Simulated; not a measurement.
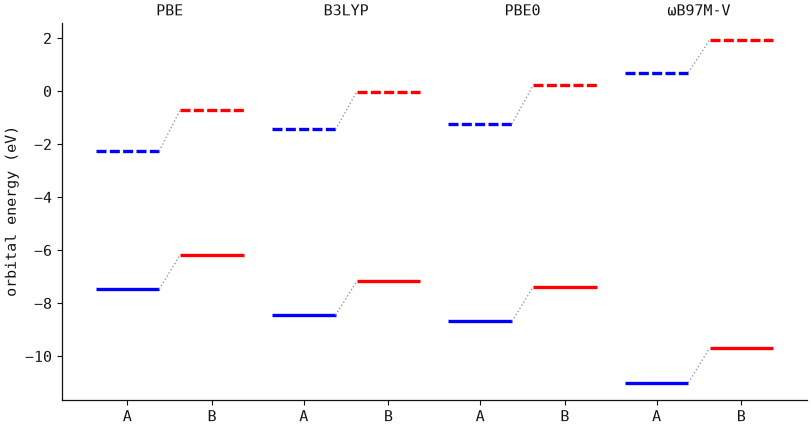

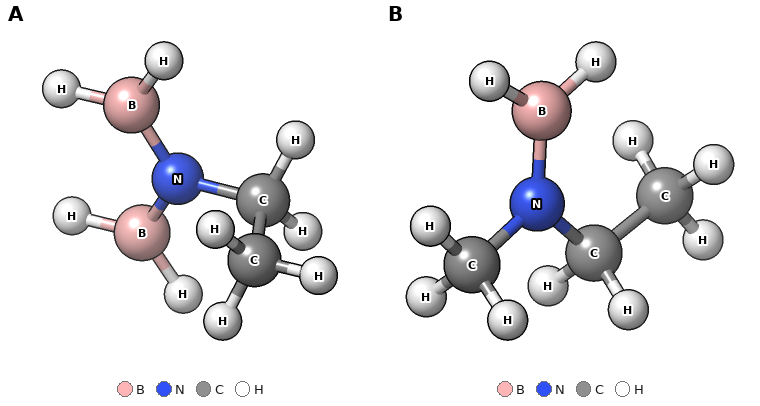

One change: A, C₂H₉B₂N (SMILES BN(B)CC), becomes B, C₃H₁₀BN (SMILES BN(C)CC). BH₂ on N is replaced by CH₃. HOMO (solid) and LUMO (dashed) computed in def2-TZVPP at PBE0-D4/def2-TZVP geometries, both minima by their frequencies, gas phase. Empty levels above zero depend strongly on the basis.

Question: What does the change do to HOMO and LUMO?

Answer: PBE: the HOMO rises by 1.30 eV, the LUMO rises by 1.56 eV, and the separation goes from 5.21 to 5.47 eV. B3LYP: the HOMO rises by 1.27 eV, the LUMO rises by 1.42 eV, and the separation goes from 7.01 to 7.15 eV. PBE0: the HOMO rises by 1.30 eV, the LUMO rises by 1.45 eV, and the separation goes from 7.45 to 7.60 eV. ωB97M-V: the HOMO rises by 1.30 eV, the LUMO rises by 1.23 eV, and the separation goes from 11.70 to 11.63 eV.

Question: Do the functionals agree on the effect?

Answer: They agree on the direction for both levels; the HOMO shift lies between 1.27 and 1.30 eV and the LUMO shift between 1.23 and 1.56 eV, while the separations themselves differ by up to 6.5 eV between functionals.

Note: one conformer of each flexible molecule.
